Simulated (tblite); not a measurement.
# Saddle-point search, with input and output: C4H9ClSi

System: C4H9ClSi.
Method: GFN2-xTB saddle search (eigenvector following) and harmonic vibrations, gas phase (tblite 0.8.0).

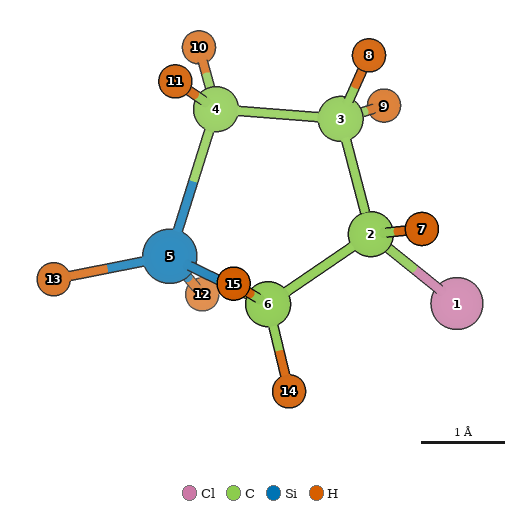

**Figure 1.** The starting structure (ball-and-stick view, seen at a tilt; atoms are numbered from 1 in the order of the input). Bond lengths as drawn: C–C 1.52 to 1.54 Å, C–Cl 1.80 Å, C–H 1.09 Å, C–Si 1.90 to 1.91 Å and H–Si 1.46 Å.

### Results in brief

| quantity | value |
| --- | --- |
| outcome | converged |
| total energy | −528.6647 eV |
| point group | C1 |
| hardware | 1 CPU thread, shared host |
| wall time | 3.1 s |
| peak memory | 0.19 GiB |

### Input
```
{"job": {"xc": "GFN2-xTB", "basis": "xTB", "kind": "saddle"}, "charge": 0, "multiplicity": 1}
Cl    -1.269465     1.816304    -1.329652
C     -0.766141     1.008922     0.197066
C     -1.217258    -0.463618     0.162335
C     -0.010071    -1.409017     0.168778
Si     1.384449    -0.400287    -0.643258
C      0.747442     1.118718     0.313825
H     -1.278842     1.570101     0.982107
H     -1.879163    -0.671339     1.005362
H     -1.795667    -0.631454    -0.747002
H     -0.267016    -2.358231    -0.293940
H      0.276534    -1.628450     1.199034
H      1.227102    -0.268559    -2.090262
H      2.738653    -0.805474    -0.271818
H      1.089115     2.094792    -0.020009
H      1.020328     1.027592     1.367431
```

The first line tells a small driver script what to run in tblite; the rest is the geometry in Å.

Launch command:
```bash
OMP_NUM_THREADS=1 python <driver script> task.json out
```

### Output
```
step      E/eV     max force
  0    -528.66120   0.0488
  1    -528.66397   0.0453
  2    -528.66382   0.0996
  3    -528.66474   0.0233
  4    -528.66510   0.0302
  5    -528.66504   0.0356
  6    -528.66473   0.0205
  7    -528.66472   0.0159
  8    -528.66472   0.0033
lowest wavenumbers (cm-1): -64.9 137.0 308.6 317.3 380.4 487.3
```

### Trajectory as extended XYZ (Å, eV, eV/Å), 9 frames, from step=0 to step=8
```
15
Properties=species:S:1:pos:R:3:forces:R:3 step=0 energy=-528.66120
Cl   -1.2695    1.8163   -1.3297    0.0060  -0.0070  -0.0020
C    -0.7661    1.0089    0.1971   -0.0090   0.0010   0.0050
C    -1.2173   -0.4636    0.1623    0.0010   0.0020   0.0080
C    -0.0101   -1.4090    0.1688   -0.0030  -0.0080   0.0010
Si    1.3844   -0.4003   -0.6433   -0.0040   0.0080   0.0010
C     0.7474    1.1187    0.3138   -0.0010   0.0100   0.0010
H    -1.2788    1.5701    0.9821   -0.0060  -0.0040   0.0050
H    -1.8792   -0.6713    1.0054    0.0090   0.0100   0.0270
H    -1.7957   -0.6315   -0.7470   -0.0040  -0.0060   0.0170
H    -0.2670   -2.3582   -0.2939    0.0110   0.0180  -0.0440
H     0.2765   -1.6285    1.1990   -0.0220  -0.0380   0.0010
H     1.2271   -0.2686   -2.0903    0.0260  -0.0020  -0.0030
H     2.7387   -0.8055   -0.2718   -0.0130   0.0010   0.0200
H     1.0891    2.0948   -0.0200    0.0030  -0.0020  -0.0290
H     1.0203    1.0276    1.3674    0.0050   0.0170  -0.0090
15
Properties=species:S:1:pos:R:3:forces:R:3 step=1 energy=-528.66397
Cl   -1.3320    1.8624   -1.2667    0.0140  -0.0260   0.0310
C    -0.7683    1.0084    0.2154   -0.0100   0.0190   0.0090
C    -1.2177   -0.4647    0.1506   -0.0100   0.0100   0.0010
C    -0.0139   -1.4137    0.1706   -0.0040  -0.0060   0.0000
Si    1.3920   -0.4118   -0.6291    0.0020   0.0090   0.0000
C     0.7497    1.1284    0.2889    0.0010   0.0270   0.0150
H    -1.2564    1.5408    1.0371    0.0140  -0.0170  -0.0350
H    -1.9012   -0.6833    0.9740    0.0180   0.0110   0.0070
H    -1.7721   -0.6203   -0.7762   -0.0010   0.0020   0.0270
H    -0.2669   -2.3566   -0.3074    0.0030   0.0120  -0.0220
H     0.2545   -1.6455    1.2031   -0.0090  -0.0190  -0.0120
H     1.2648   -0.3067   -2.0823    0.0180  -0.0010   0.0100
H     2.7386   -0.8124   -0.2248   -0.0120   0.0020   0.0100
H     1.0772    2.0936   -0.0917   -0.0120  -0.0340   0.0030
H     1.0517    1.0813    1.3385   -0.0120   0.0120  -0.0420
15
Properties=species:S:1:pos:R:3:forces:R:3 step=2 energy=-528.66382
Cl   -1.3942    1.9063   -1.2018    0.0350  -0.0540   0.0760
C    -0.7701    1.0075    0.2327   -0.0180   0.0420   0.0160
C    -1.2184   -0.4650    0.1380   -0.0210   0.0210  -0.0070
C    -0.0179   -1.4173    0.1711   -0.0040  -0.0010   0.0000
Si    1.3997   -0.4230   -0.6165    0.0050   0.0130  -0.0050
C     0.7512    1.1367    0.2637   -0.0030   0.0460   0.0310
H    -1.2321    1.5115    1.0890    0.0360  -0.0370  -0.0840
H    -1.9218   -0.6945    0.9422    0.0250   0.0160  -0.0130
H    -1.7504   -0.6077   -0.8044    0.0080   0.0070   0.0370
H    -0.2686   -2.3563   -0.3162    0.0010   0.0070  -0.0100
H     0.2361   -1.6563    1.2055   -0.0050  -0.0080  -0.0140
H     1.3047   -0.3440   -2.0750    0.0120  -0.0010   0.0270
H     2.7380   -0.8187   -0.1779   -0.0190   0.0050  -0.0010
H     1.0639    2.0910   -0.1581   -0.0250  -0.0670   0.0260
H     1.0798    1.1299    1.3077   -0.0280   0.0100  -0.0790
15
Properties=species:S:1:pos:R:3:forces:R:3 step=3 energy=-528.66474
Cl   -1.3565    1.8783   -1.2393    0.0070  -0.0150   0.0120
C    -0.7688    1.0080    0.2226   -0.0040   0.0090   0.0030
C    -1.2178   -0.4646    0.1464   -0.0050   0.0050   0.0030
C    -0.0159   -1.4156    0.1702   -0.0020  -0.0030  -0.0030
Si    1.3952   -0.4160   -0.6226    0.0020   0.0040   0.0010
C     0.7501    1.1324    0.2785    0.0000   0.0130   0.0070
H    -1.2461    1.5285    1.0573    0.0070  -0.0060  -0.0190
H    -1.9081   -0.6866    0.9630    0.0120   0.0050   0.0090
H    -1.7643   -0.6148   -0.7856   -0.0060   0.0010   0.0170
H    -0.2676   -2.3552   -0.3151   -0.0010   0.0070  -0.0150
H     0.2454   -1.6539    1.2029   -0.0040  -0.0130  -0.0100
H     1.2826   -0.3217   -2.0777    0.0140   0.0000   0.0060
H     2.7379   -0.8146   -0.2041   -0.0060   0.0010   0.0090
H     1.0708    2.0916   -0.1210   -0.0070  -0.0170   0.0010
H     1.0631    1.1041    1.3248   -0.0060   0.0080  -0.0210
15
Properties=species:S:1:pos:R:3:forces:R:3 step=4 energy=-528.66510
Cl   -1.3918    1.9007   -1.2021    0.0120  -0.0190   0.0200
C    -0.7697    1.0074    0.2321   -0.0040   0.0140   0.0040
C    -1.2185   -0.4644    0.1409   -0.0050   0.0070   0.0010
C    -0.0189   -1.4180    0.1681   -0.0010  -0.0020  -0.0030
Si    1.4003   -0.4221   -0.6145    0.0030   0.0050  -0.0010
C     0.7505    1.1375    0.2635    0.0000   0.0170   0.0100
H    -1.2315    1.5123    1.0853    0.0100  -0.0090  -0.0270
H    -1.9168   -0.6919    0.9491    0.0100   0.0050   0.0050
H    -1.7561   -0.6072   -0.7975   -0.0040   0.0010   0.0140
H    -0.2701   -2.3537   -0.3250   -0.0010   0.0050  -0.0090
H     0.2347   -1.6638    1.2008   -0.0020  -0.0080  -0.0090
H     1.3104   -0.3422   -2.0725    0.0090   0.0000   0.0110
H     2.7369   -0.8181   -0.1731   -0.0080   0.0020   0.0040
H     1.0619    2.0894   -0.1609   -0.0090  -0.0230   0.0080
H     1.0786    1.1343    1.3058   -0.0100   0.0050  -0.0280
15
Properties=species:S:1:pos:R:3:forces:R:3 step=5 energy=-528.66504
Cl   -1.4265    1.9220   -1.1637    0.0150  -0.0200   0.0240
C    -0.7704    1.0067    0.2417   -0.0040   0.0160   0.0050
C    -1.2192   -0.4641    0.1355   -0.0040   0.0080  -0.0020
C    -0.0221   -1.4204    0.1653    0.0000  -0.0020  -0.0010
Si    1.4055   -0.4281   -0.6061    0.0030   0.0050  -0.0030
C     0.7507    1.1426    0.2483    0.0010   0.0190   0.0130
H    -1.2161    1.4957    1.1126    0.0120  -0.0110  -0.0310
H    -1.9248   -0.6968    0.9359    0.0070   0.0050   0.0010
H    -1.7487   -0.5990   -0.8086   -0.0010   0.0010   0.0110
H    -0.2730   -2.3520   -0.3358    0.0000   0.0040  -0.0030
H     0.2241   -1.6741    1.1979   -0.0010  -0.0030  -0.0070
H     1.3394   -0.3626   -2.0663    0.0040   0.0010   0.0130
H     2.7353   -0.8214   -0.1411   -0.0100   0.0030  -0.0010
H     1.0521    2.0863   -0.2012   -0.0110  -0.0280   0.0130
H     1.0938    1.1651    1.2856   -0.0130   0.0030  -0.0330
15
Properties=species:S:1:pos:R:3:forces:R:3 step=6 energy=-528.66473
Cl   -1.4571    1.9442   -1.1223    0.0090  -0.0110   0.0140
C    -0.7703    1.0052    0.2513   -0.0030   0.0080   0.0030
C    -1.2193   -0.4639    0.1265   -0.0040   0.0040  -0.0020
C    -0.0242   -1.4219    0.1667   -0.0010   0.0000   0.0000
Si    1.4090   -0.4338   -0.5990    0.0010   0.0030  -0.0010
C     0.7510    1.1462    0.2351    0.0000   0.0100   0.0070
H    -1.2001    1.4762    1.1394    0.0070  -0.0070  -0.0180
H    -1.9378   -0.7018    0.9138    0.0050   0.0030  -0.0030
H    -1.7336   -0.5906   -0.8271    0.0020   0.0010   0.0080
H    -0.2736   -2.3533   -0.3357    0.0000   0.0010  -0.0010
H     0.2143   -1.6753    1.2009    0.0000  -0.0010  -0.0030
H     1.3575   -0.3809   -2.0600    0.0010   0.0000   0.0050
H     2.7342   -0.8239   -0.1191   -0.0030   0.0010  -0.0010
H     1.0426    2.0816   -0.2367   -0.0050  -0.0140   0.0070
H     1.1076    1.1920    1.2663   -0.0070   0.0010  -0.0160
15
Properties=species:S:1:pos:R:3:forces:R:3 step=7 energy=-528.66472
Cl   -1.4763    1.9592   -1.0942    0.0060  -0.0080   0.0120
C    -0.7700    1.0039    0.2577   -0.0040   0.0050   0.0030
C    -1.2192   -0.4637    0.1194   -0.0050   0.0030  -0.0020
C    -0.0254   -1.4225    0.1689   -0.0020   0.0010   0.0000
Si    1.4108   -0.4375   -0.5948    0.0000   0.0020   0.0000
C     0.7512    1.1482    0.2269   -0.0010   0.0070   0.0040
H    -1.1896    1.4622    1.1571    0.0060  -0.0070  -0.0130
H    -1.9480   -0.7052    0.8962    0.0050   0.0030  -0.0060
H    -1.7210   -0.5848   -0.8417    0.0040   0.0020   0.0080
H    -0.2733   -2.3551   -0.3321    0.0000   0.0000   0.0000
H     0.2081   -1.6730    1.2050   -0.0010   0.0000  -0.0010
H     1.3660   -0.3927   -2.0563    0.0000   0.0000   0.0020
H     2.7339   -0.8254   -0.1077   -0.0010   0.0000   0.0000
H     1.0365    2.0782   -0.2586   -0.0030  -0.0090   0.0040
H     1.1165    1.2082    1.2541   -0.0040   0.0010  -0.0100
15
Properties=species:S:1:pos:R:3:forces:R:3 step=8 energy=-528.66472
Cl   -1.4716    1.9538   -1.1013   -0.0010   0.0010  -0.0010
C    -0.7700    1.0043    0.2560    0.0010   0.0000   0.0000
C    -1.2194   -0.4636    0.1225    0.0020   0.0000   0.0000
C    -0.0256   -1.4227    0.1667    0.0010   0.0000   0.0000
Si    1.4109   -0.4365   -0.5949    0.0000   0.0000   0.0000
C     0.7509    1.1481    0.2284    0.0010   0.0010   0.0010
H    -1.1918    1.4661    1.1519    0.0000   0.0010   0.0010
H    -1.9431   -0.7036    0.9039   -0.0020  -0.0010   0.0020
H    -1.7271   -0.5860   -0.8348   -0.0010  -0.0010  -0.0030
H    -0.2744   -2.3534   -0.3373    0.0000   0.0000   0.0000
H     0.2090   -1.6771    1.2014    0.0000   0.0000   0.0000
H     1.3675   -0.3896   -2.0563    0.0000   0.0000   0.0010
H     2.7335   -0.8250   -0.1070   -0.0010   0.0000   0.0000
H     1.0371    2.0786   -0.2553    0.0000  -0.0010   0.0010
H     1.1142    1.2065    1.2561    0.0000   0.0000  -0.0010
```

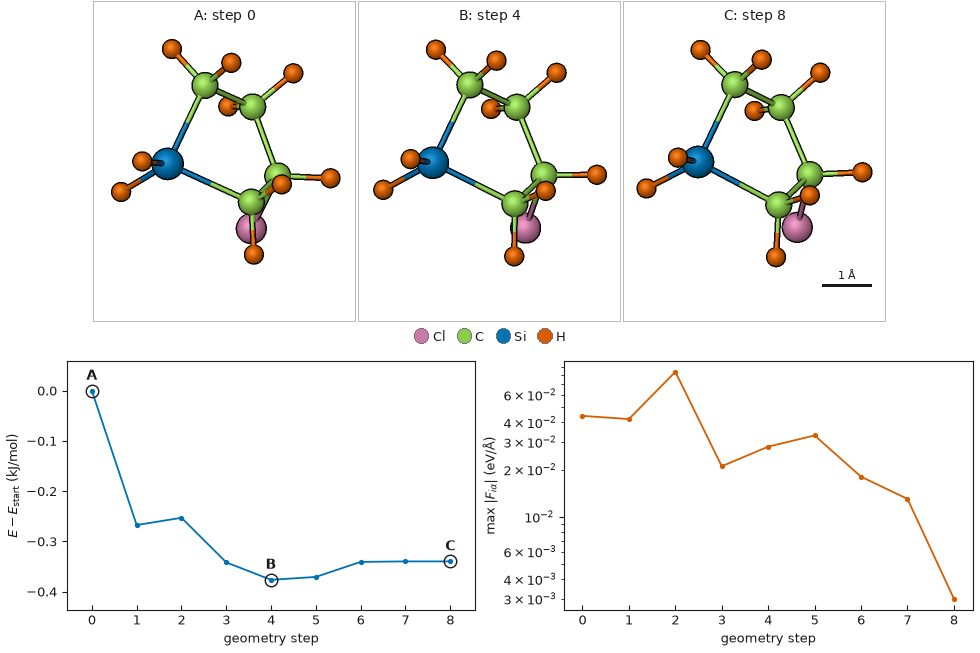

**Figure 2.** Frames of the saddle-point search (ball-and-stick view, seen at a tilt) above the curves, on which the letters mark them (steps are counted from 0).

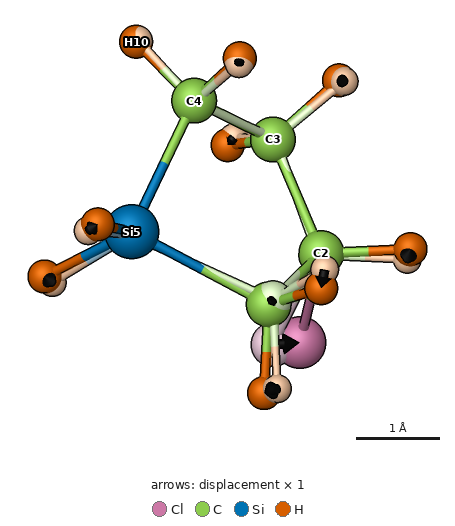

**Figure 3.** Start (faint) and end (solid) with the displacements as black arrows, at true length (ball-and-stick view, seen at a tilt). The two geometries are laid on each other by the best rigid fit. The largest move after the best rigid fit is that of Cl1, 0.33 Å. By element the largest moves are Cl 0.33 Å, H 0.24 Å, C 0.09 Å, Si 0.07 Å. Distances before and after: C2–C6 1.522 → 1.528 Å. Among the angles that change: C2–C6–Si5 103.7° → 105.9°. After 8 geometry steps the energy has fallen by 0.34 kJ/mol. Largest force component: 0.044 eV/Å at the start, 0.003 eV/Å at the end. (Atoms are counted from 1 in the order of the input.)

Hardware used: one thread of Arm Neoverse V1. The machine was shared with other jobs.
